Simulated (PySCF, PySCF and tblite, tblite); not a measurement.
# C7H12F+: a path driven as rotation about a bond, and NMR exchange, part 2 of 2

PySCF and tblite. Atoms count from 0. Earlier steps stand in the parts before.

## Step 9: Shieldings, saddle of leg 1: PBE0/pcSseg-1

The job: settings as JSON, then the geometry in Å.

```
{"job": {"kind": "nmr", "xc": "PBE0", "basis": "pcSseg-1", "pop": false}, "charge": 1, "multiplicity": 1}
C      1.090411    -1.655506    -0.552839
C      0.467273    -0.430014    -0.102372
C      1.270132     0.510116     0.662984
C      2.033954     1.456504     0.134174
F      2.119164     1.609433    -1.180469
C     -0.928184    -0.143775    -0.382129
C     -1.602388    -0.834248     0.853976
C     -1.320583     1.324995    -0.443604
H      1.805722    -2.064872     0.162607
H      1.706612    -1.358237    -1.417428
H      0.386733    -2.408139    -0.903479
H      1.243327     0.403434     1.739721
H      2.643681     2.154917     0.686855
H     -1.272629    -0.681790    -1.270482
H     -1.332806    -0.329995     1.777339
H     -2.675754    -0.736331     0.706904
H     -1.358396    -1.890016     0.927800
H     -0.801990     1.820060    -1.261029
H     -1.085303     1.844408     0.481843
H     -2.388975     1.409056    -0.620373
```

Output:

```text
coarse grid: 16128 points
cycle   1  E = -372.8770161339  dE =  1.199e+00  |g| = 5.804e-01  |ddm| = 3.814e+00
cycle   2  E = -372.8214494796  dE =  5.557e-02  |g| = 7.976e-01  |ddm| = 1.173e+00
cycle   3  E = -372.9476242085  dE = -1.262e-01  |g| = 9.555e-02  |ddm| = 6.738e-01
cycle   4  E = -372.9490961349  dE = -1.472e-03  |g| = 4.823e-02  |ddm| = 1.134e-01
cycle   5  E = -372.9496334554  dE = -5.373e-04  |g| = 1.338e-02  |ddm| = 5.114e-02
cycle   6  E = -372.9496750962  dE = -4.164e-05  |g| = 3.956e-03  |ddm| = 1.409e-02
cycle   7  E = -372.9496785946  dE = -3.498e-06  |g| = 7.533e-04  |ddm| = 3.542e-03
final grid: 154528 points
cycle   8  E = -373.0036601123  dE = -5.655e-05  |g| = 8.536e-03  |ddm| = 4.195e-02
cycle   9  E = -373.0036563371  dE =  3.775e-06  |g| = 9.810e-03  |ddm| = 1.375e-02
cycle  10  E = -373.0036778327  dE = -2.150e-05  |g| = 1.359e-03  |ddm| = 7.657e-03
cycle  11  E = -373.0036781370  dE = -3.043e-07  |g| = 2.505e-04  |ddm| = 1.335e-03
cycle  12  E = -373.0036781462  dE = -9.198e-09  |g| = 1.140e-04  |ddm| = 2.987e-04
cycle  13  E = -373.0036781493  dE = -3.130e-09  |g| = 3.418e-05  |ddm| = 1.244e-04
cycle  14  E = -373.0036781496  dE = -2.974e-10  |g| = 8.774e-06  |ddm| = 3.994e-05
converged SCF energy = -373.0036781496

GIAO shielding tensors (ppm)
atom      isotropic    diamagn.    paramagn.     s11        s22        s33       span
  0 C      132.160     250.439    -118.279     90.698    148.291    157.489     66.791
  1 C     -160.768     265.137    -425.905   -358.521   -263.035    139.253    497.774
  2 C       67.556     263.720    -196.164    -17.791    104.281    116.178    133.969
  3 C       29.055     244.600    -215.545    -48.240     47.081     88.324    136.564
  4 F      266.859     476.064    -209.206    157.664    227.385    415.527    257.864
  5 C      111.330     252.700    -141.370     69.728    121.098    143.164     73.436
  6 C      153.272     251.349     -98.078    119.689    153.109    187.017     67.328
  7 C      165.304     249.027     -83.723    148.208    162.287    185.415     37.207
  8 H       27.217      28.138      -0.921     24.285     26.319     31.046      6.761
  9 H       27.654      27.556       0.098     24.568     25.995     32.398      7.830
 10 H       27.286      30.036      -2.750     24.171     27.430     30.258      6.087
 11 H       25.380      31.298      -5.918     24.230     25.155     26.756      2.527
 12 H       24.610      27.119      -2.510     22.157     24.401     27.271      5.114
 13 H       27.059      33.482      -6.424     23.606     26.939     30.632      7.025
 14 H       30.515      31.533      -1.018     26.474     29.093     35.979      9.505
 15 H       28.509      29.136      -0.627     24.901     25.936     34.691      9.791
 16 H       30.071      30.879      -0.808     25.488     28.309     36.416     10.927
 17 H       29.765      30.850      -1.085     25.387     27.627     36.281     10.894
 18 H       29.856      31.182      -1.326     26.614     28.745     34.209      7.595
 19 H       29.671      29.183       0.488     25.184     27.454     36.374     11.189
```

It took 59 s on 1 thread of Arm Neoverse N1, shared host; peak memory 0.89 GiB.

This run: HOMO -12.53 eV, LUMO -8.40 eV.

The fields below are evaluated on a grid from the run's orbitals.

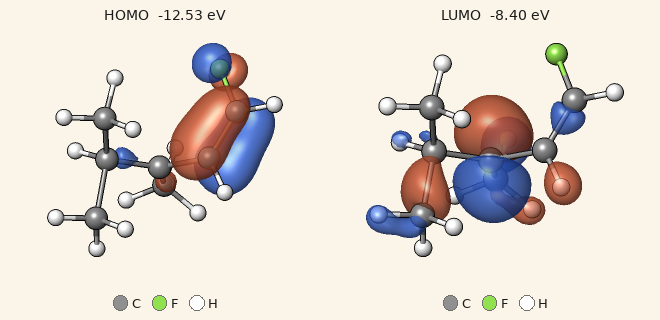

PBE0/pcSseg-1 orbitals near the gap, drawn at the value that encloses 70 % of each; the two colours are the two signs.

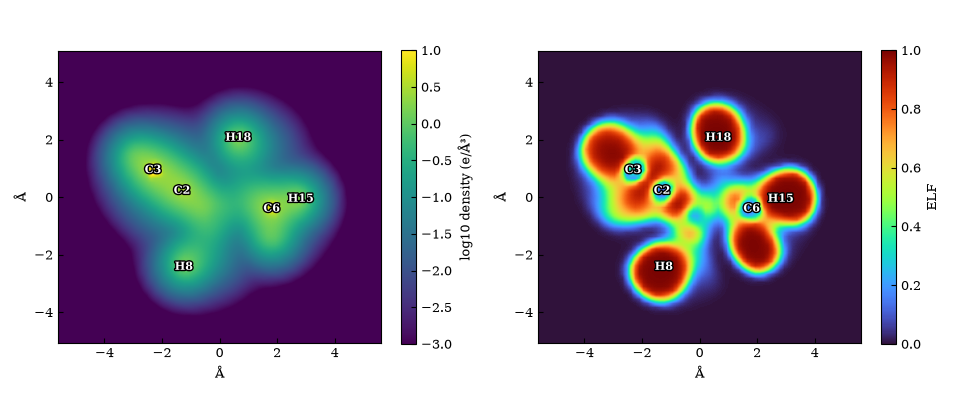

Density (left) and ELF (right) in a plane through or near 6 of the atoms.

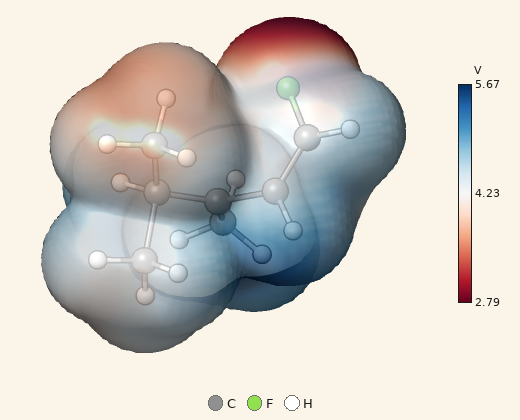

The potential that a unit positive charge feels on the 0.002 e/bohr³ surface, from 2.79 V near F4 to 5.67 V near H11.

## Step 10: Shieldings, end: PBE0/pcSseg-1

The job: settings as JSON, then the geometry in Å.

```
{"job": {"kind": "nmr", "xc": "PBE0", "basis": "pcSseg-1", "pop": false}, "charge": 1, "multiplicity": 1}
C      1.000258    -1.891512    -0.427043
C      0.585786    -0.506467    -0.202608
C      1.610074     0.400366     0.168399
C      1.544542     1.583652     0.818747
F      0.455406     2.074702     1.340424
C     -0.827512    -0.179947    -0.424129
C     -1.529811    -0.422313     0.946571
C     -1.158344     1.211296    -0.960603
H      1.841974    -2.191063     0.196353
H      1.345927    -1.969249    -1.465944
H      0.174235    -2.594437    -0.332097
H      2.620272     0.069185    -0.046202
H      2.420663     2.183473     1.039673
H     -1.239711    -0.931221    -1.107510
H     -1.173392     0.273506     1.699312
H     -2.592599    -0.254420     0.795148
H     -1.381074    -1.439102     1.298251
H     -0.448779     1.510271    -1.728462
H     -1.178467     1.970250    -0.185956
H     -2.148618     1.183406    -1.406947
```

Output:

```text
coarse grid: 16128 points
cycle   1  E = -372.8963106218  dE =  1.194e+00  |g| = 5.683e-01  |ddm| = 3.820e+00
cycle   2  E = -372.8418892192  dE =  5.442e-02  |g| = 7.830e-01  |ddm| = 1.014e+00
cycle   3  E = -372.9673346664  dE = -1.254e-01  |g| = 8.442e-02  |ddm| = 5.635e-01
cycle   4  E = -372.9683398298  dE = -1.005e-03  |g| = 4.182e-02  |ddm| = 8.449e-02
cycle   5  E = -372.9686826857  dE = -3.429e-04  |g| = 7.754e-03  |ddm| = 3.569e-02
cycle   6  E = -372.9686940645  dE = -1.138e-05  |g| = 3.878e-03  |ddm| = 9.627e-03
cycle   7  E = -372.9686977804  dE = -3.716e-06  |g| = 9.940e-04  |ddm| = 4.152e-03
final grid: 154528 points
cycle   8  E = -373.0233629496  dE = -5.880e-05  |g| = 8.632e-03  |ddm| = 5.096e-02
cycle   9  E = -373.0233541038  dE =  8.846e-06  |g| = 1.057e-02  |ddm| = 1.652e-02
cycle  10  E = -373.0233813740  dE = -2.727e-05  |g| = 2.222e-03  |ddm| = 1.013e-02
cycle  11  E = -373.0233824743  dE = -1.100e-06  |g| = 3.521e-04  |ddm| = 2.106e-03
cycle  12  E = -373.0233825013  dE = -2.702e-08  |g| = 1.550e-04  |ddm| = 4.364e-04
cycle  13  E = -373.0233825068  dE = -5.479e-09  |g| = 2.940e-05  |ddm| = 1.459e-04
cycle  14  E = -373.0233825069  dE = -1.500e-10  |g| = 1.172e-05  |ddm| = 3.268e-05
converged SCF energy = -373.0233825069

GIAO shielding tensors (ppm)
atom      isotropic    diamagn.    paramagn.     s11        s22        s33       span
  0 C      142.563     249.301    -106.737    117.180    140.502    170.008     52.828
  1 C     -101.084     263.835    -364.918   -279.108   -174.865    150.721    429.829
  2 C       60.734     260.143    -199.408    -43.903     84.699    141.407    185.309
  3 C       -3.039     246.289    -249.328    -95.789      1.388     85.284    181.073
  4 F      140.007     476.163    -336.156    -17.311      9.496    427.837    445.148
  5 C      125.753     250.265    -124.512     95.782    134.090    147.389     51.607
  6 C      160.191     249.749     -89.558    135.711    155.752    189.109     53.397
  7 C      165.511     249.171     -83.659    146.480    157.626    192.429     45.949
  8 H       28.237      28.680      -0.443     24.411     27.206     33.095      8.684
  9 H       27.992      27.560       0.432     24.682     25.857     33.436      8.754
 10 H       27.970      29.891      -1.922     24.282     28.624     31.003      6.721
 11 H       24.453      31.233      -6.781     22.474     23.249     27.635      5.160
 12 H       23.602      26.117      -2.515     20.187     24.904     25.715      5.529
 13 H       27.669      33.659      -5.989     23.572     27.621     31.815      8.244
 14 H       30.037      31.789      -1.752     24.965     30.046     35.099     10.134
 15 H       29.111      29.559      -0.447     25.424     26.518     35.392      9.968
 16 H       30.183      30.793      -0.610     25.277     28.458     36.814     11.537
 17 H       30.350      31.033      -0.683     26.441     27.758     36.852     10.411
 18 H       29.775      31.652      -1.877     25.842     29.405     34.078      8.236
 19 H       29.699      29.175       0.523     24.950     27.162     36.985     12.035
```

Run time: 49 s. Hardware: 1 thread of Arm Neoverse N1, shared host; peak memory 0.89 GiB.

This run: HOMO -13.56 eV, LUMO -8.41 eV.

## Step 11: Single-point energy, minimum 1: PBE0/pcSseg-1

The job: settings as JSON, then the geometry in Å.

```
{"job": {"kind": "sp", "xc": "PBE0", "basis": "pcSseg-1", "pop": false}, "charge": 1, "multiplicity": 1}
C      1.006343    -1.825524    -0.436961
C      0.548126    -0.464542    -0.152213
C      1.461828     0.383518     0.535336
C      1.751261     1.687768     0.353529
F      1.303969     2.412910    -0.635469
C     -0.843429    -0.133480    -0.454818
C     -1.539337    -0.716280     0.824187
C     -1.265025     1.315248    -0.623326
H      1.636862    -2.240998     0.348294
H      1.651469    -1.759940    -1.322993
H      0.198215    -2.508437    -0.688769
H      2.095794    -0.110237     1.264341
H      2.486728     2.213190     0.953015
H     -1.195468    -0.728147    -1.303587
H     -1.232779    -0.170721     1.712706
H     -2.608719    -0.577003     0.685742
H     -1.344100    -1.774592     0.965264
H     -0.808380     1.756534    -1.504774
H     -1.013417     1.916885     0.246646
H     -2.343205     1.355274    -0.753498
```

Output:

```text
coarse grid: 16128 points
cycle   1  E = -372.8930441150  dE =  1.205e+00  |g| = 5.680e-01  |ddm| = 3.825e+00
cycle   2  E = -372.8427328751  dE =  5.031e-02  |g| = 7.778e-01  |ddm| = 1.030e+00
cycle   3  E = -372.9623516873  dE = -1.196e-01  |g| = 8.683e-02  |ddm| = 5.751e-01
cycle   4  E = -372.9633631543  dE = -1.011e-03  |g| = 4.000e-02  |ddm| = 8.725e-02
cycle   5  E = -372.9636665606  dE = -3.034e-04  |g| = 9.500e-03  |ddm| = 3.920e-02
cycle   6  E = -372.9636840144  dE = -1.745e-05  |g| = 4.234e-03  |ddm| = 1.255e-02
cycle   7  E = -372.9636882570  dE = -4.243e-06  |g| = 1.060e-03  |ddm| = 4.095e-03
final grid: 154528 points
cycle   8  E = -373.0181407978  dE = -5.931e-05  |g| = 8.608e-03  |ddm| = 4.318e-02
cycle   9  E = -373.0181362443  dE =  4.554e-06  |g| = 1.001e-02  |ddm| = 1.362e-02
cycle  10  E = -373.0181589267  dE = -2.268e-05  |g| = 1.490e-03  |ddm| = 7.681e-03
cycle  11  E = -373.0181592872  dE = -3.605e-07  |g| = 2.374e-04  |ddm| = 1.317e-03
cycle  12  E = -373.0181592945  dE = -7.285e-09  |g| = 1.009e-04  |ddm| = 2.756e-04
cycle  13  E = -373.0181592968  dE = -2.293e-09  |g| = 2.862e-05  |ddm| = 1.118e-04
cycle  14  E = -373.0181592969  dE = -1.744e-10  |g| = 9.594e-06  |ddm| = 3.404e-05
converged SCF energy = -373.0181592969
```

Wall time 26 s (1 thread of Arm Neoverse N1, shared host); peak memory 0.67 GiB.

Key values: HOMO -13.41 eV, LUMO -8.26 eV.

Single-point energy, saddle of leg 2: PBE0/pcSseg-1:

The job: settings as JSON, then the geometry in Å.

```
{"job": {"kind": "sp", "xc": "PBE0", "basis": "pcSseg-1", "pop": false}, "charge": 1, "multiplicity": 1}
C      0.986478    -1.846582    -0.478590
C      0.565987    -0.473437    -0.180142
C      1.564514     0.336111     0.427070
C      1.714603     1.673191     0.578782
F      0.929517     2.601228     0.121286
C     -0.842443    -0.160463    -0.439476
C     -1.494063    -0.575951     0.920125
C     -1.292963     1.245787    -0.810353
H      1.665407    -2.260930     0.265899
H      1.563000    -1.807389    -1.412197
H      0.153098    -2.522465    -0.657403
H      2.413675    -0.218789     0.810955
H      2.584373     2.086899     1.081029
H     -1.217871    -0.859796    -1.193656
H     -1.154133     0.070479     1.724846
H     -2.567782    -0.450598     0.802814
H     -1.291082    -1.610643     1.180003
H     -0.686410     1.653779    -1.614036
H     -1.273477     1.926415     0.034059
H     -2.320425     1.193156    -1.161015
```

Output:

```text
coarse grid: 16128 points
cycle   1  E = -372.8920732887  dE =  1.201e+00  |g| = 5.717e-01  |ddm| = 3.836e+00
cycle   2  E = -372.8386261783  dE =  5.345e-02  |g| = 7.849e-01  |ddm| = 1.038e+00
cycle   3  E = -372.9636425951  dE = -1.250e-01  |g| = 8.506e-02  |ddm| = 5.738e-01
cycle   4  E = -372.9646613711  dE = -1.019e-03  |g| = 4.164e-02  |ddm| = 8.571e-02
cycle   5  E = -372.9650030455  dE = -3.417e-04  |g| = 8.108e-03  |ddm| = 3.648e-02
cycle   6  E = -372.9650153199  dE = -1.227e-05  |g| = 4.190e-03  |ddm| = 1.029e-02
cycle   7  E = -372.9650197568  dE = -4.437e-06  |g| = 9.844e-04  |ddm| = 4.606e-03
final grid: 154528 points
cycle   8  E = -373.0199290635  dE = -5.512e-05  |g| = 8.808e-03  |ddm| = 4.418e-02
cycle   9  E = -373.0199185748  dE =  1.049e-05  |g| = 1.120e-02  |ddm| = 1.663e-02
cycle  10  E = -373.0199479032  dE = -2.933e-05  |g| = 2.170e-03  |ddm| = 1.053e-02
cycle  11  E = -373.0199489083  dE = -1.005e-06  |g| = 3.481e-04  |ddm| = 2.143e-03
cycle  12  E = -373.0199489336  dE = -2.532e-08  |g| = 1.679e-04  |ddm| = 4.335e-04
cycle  13  E = -373.0199489401  dE = -6.466e-09  |g| = 2.988e-05  |ddm| = 1.595e-04
cycle  14  E = -373.0199489403  dE = -1.588e-10  |g| = 1.300e-05  |ddm| = 3.387e-05
converged SCF energy = -373.0199489403
```

Wall time 26 s (1 thread of Arm Neoverse N1, shared host); peak memory 0.69 GiB.

Key values: HOMO -13.57 eV, LUMO -8.37 eV.

## Step 12: Barriers, rates and exchange

The job: settings as JSON, then the geometry in Å.

```
{"job": {"smiles": "C[C+](/C=C\\F)C(C)C", "charge": 1, "mult": 1, "motion": "rotation", "what": "allyl or dienyl ion", "atoms": [2, 1], "drives": [{"terms": [["t", [3, 2, 1, 0], 0.25], ["t", [3, 2, 1, 5], 0.25], ["t", [11, 2, 1, 0], 0.25], ["t", [11, 2, 1, 5], 0.25]], "by": 180, "n": 12}], "study": "path", "level": {"kind": "nmr", "xc": "PBE0", "basis": "pcSseg-1"}, "fields": [60, 250, 360], "first": 3, "seed": 544, "kind": "path"}, "charge": 1, "multiplicity": 1}
C      1.092027    -1.371809    -0.802066
C      0.422599    -0.187558    -0.275701
C      1.148068     0.869603     0.329353
C      2.494878     1.002514     0.364191
F      3.313289     0.152001    -0.192541
C     -1.042408    -0.127888    -0.325144
C     -1.473851    -0.909654     0.953326
C     -1.681804     1.255770    -0.331876
H      1.830702    -1.779902    -0.108557
H      1.680014    -1.081645    -1.681825
H      0.392430    -2.145521    -1.108762
H      0.585265     1.670892     0.785654
H      3.004524     1.840573     0.827084
H     -1.402766    -0.704742    -1.182765
H     -1.106787    -0.417521     1.849886
H     -2.560496    -0.911123     0.977867
H     -1.123016    -1.937029     0.938459
H     -1.256267     1.876871    -1.115971
H     -1.575681     1.765854     0.622000
H     -2.745870     1.150991    -0.525648
```

Output:

```text
stationary points (kcal/mol above the start)
  n  kind          group   xTB      DFT    lowest mode
  0  minimum      C1       0.00     0.00      53.8
  1  saddle       C1      10.04    16.77    -138.1
  2  intermediate C1       5.54     7.71      52.6
  3  saddle       C1       6.12     6.67     -58.3
  4  minimum      C1       3.42     4.39      78.6

GFN2-xTB energies: T/K, barrier G, reaction G (kcal/mol), k forward, k back (1/s)
 150.00     8.60     3.35      0.908   6.81e+04
 200.00     8.63     3.31   1.52e+03   6.38e+06
 250.00     8.67     3.28   1.36e+05   9.96e+07
 298.15     8.71     3.24    2.5e+06   5.93e+08
 350.00     8.75     3.20   2.37e+07   2.35e+09
 400.00     8.79     3.15   1.19e+08   6.29e+09
 500.00     8.88     3.06   1.13e+09   2.47e+10

PBE0/pcSseg-1 + D3(BJ) energies: T/K, barrier G, reaction G (kcal/mol), k forward, k back (1/s)
 150.00    15.34     4.31   1.41e-10   0.000268
 200.00    15.37     4.28   6.73e-05       3.18
 250.00    15.40     4.24      0.179        915
 298.15    15.44     4.20         30   3.62e+04
 350.00    15.48     4.16   1.57e+03   6.24e+05
 400.00    15.52     4.12   2.76e+04   4.89e+06
 500.00    15.61     4.03   1.56e+06   8.98e+07
```

Barriers by level (kcal/mol; entropies in cal/(mol K)). Zero-point and thermal terms come from xTB in every row. ΔG‡ leaves symmetry out; the rate counts one path and all 2 saddles; effective ΔG‡, where given, is the barrier that would give that rate by Eyring's equation alone:

```
                 level    ΔE‡  with zero-point    ΔH‡   ΔS‡  ΔG‡ (298 K)  ΔE of reaction  k at 298 K (1/s)  effective ΔG‡
              GFN2-xTB  10.04             8.53   8.33  -1.3         8.71            3.43           2.5e+06           8.72
PBE0/pcSseg-1 + D3(BJ)  16.77            15.26  15.06  -1.3        15.44            4.39                30          15.44
```

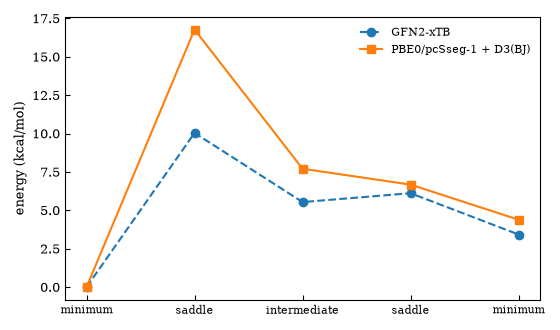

The xTB stationary points, at both levels.

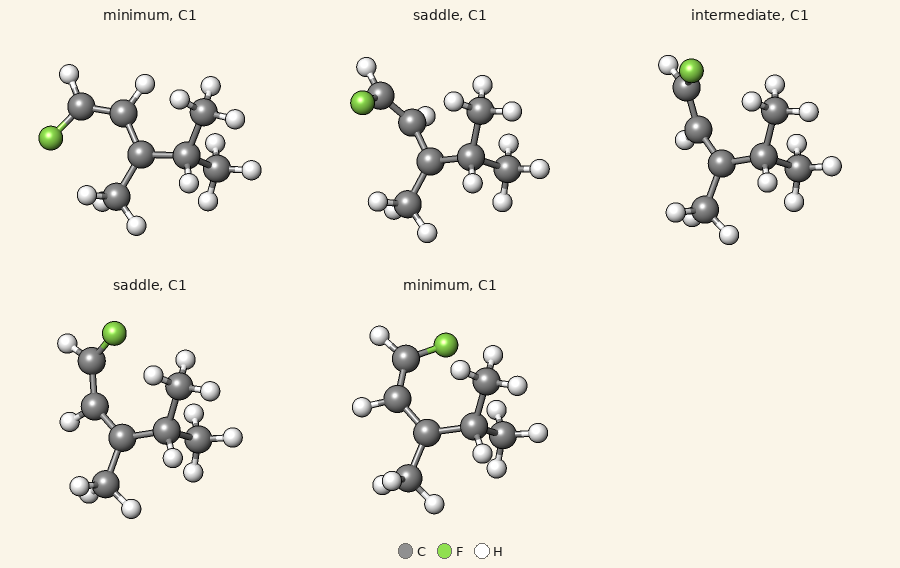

The stationary points in order.

Sites that the driver pairs across this motion, and where their lines would merge (no couplings; faster rotations or exchange between molecules can average them sooner):

```
 nucleus        sites: shielding (ppm)  proton frequency (MHz)  spread (Hz)  coalescence (K)  lines at 298 K
$^{19}$F    F4: 148.4; F4 (end): 140.0                     360         2841        not given               –
$^{13}$C   C1: -90.2; C1 (end): -101.1                     360          984        not given               –
$^{13}$C     C3: -10.8; C3 (end): -3.0                     360          705        not given               –
$^{13}$C    C6: 155.2; C6 (end): 160.2                     360          453        not given               –
$^{13}$C      C2: 63.8; C2 (end): 60.7                     360          276        not given               –
$^{13}$C    C0: 145.3; C0 (end): 142.6                     360          245        not given               –
 $^{1}$H  H12: 23.20; H12 (end): 23.60                     360          144        not given               –
$^{13}$C    C7: 166.5; C7 (end): 165.5                     360           87        not given               –
```

A dash: the driver gave no coalescence for this row (it judged the minor form too scarce).

Rows that set an atom against itself at the end compare its shielding in the two forms.

## Step 13: Summary of results

The summary covers parts 1 to 2.

| quantity | value |
| --- | --- |
| barrier (PBE0/pcSseg-1 + D3(BJ)) | ΔE‡ 16.8, ΔG‡(298 K) 15.4 kcal/mol |
| barrier (GFN2-xTB) | ΔE‡ 10.0 kcal/mol |
| rate at 298 K | 30 s⁻¹ |
| end of the path | 4.4 kcal/mol from the start |

DFT puts the top 16.8 kcal/mol above the start (xTB: 10.0); the rate from the DFT barrier is 30 s⁻¹ at 298 K. An error of 1.4 kcal/mol changes that rate tenfold.
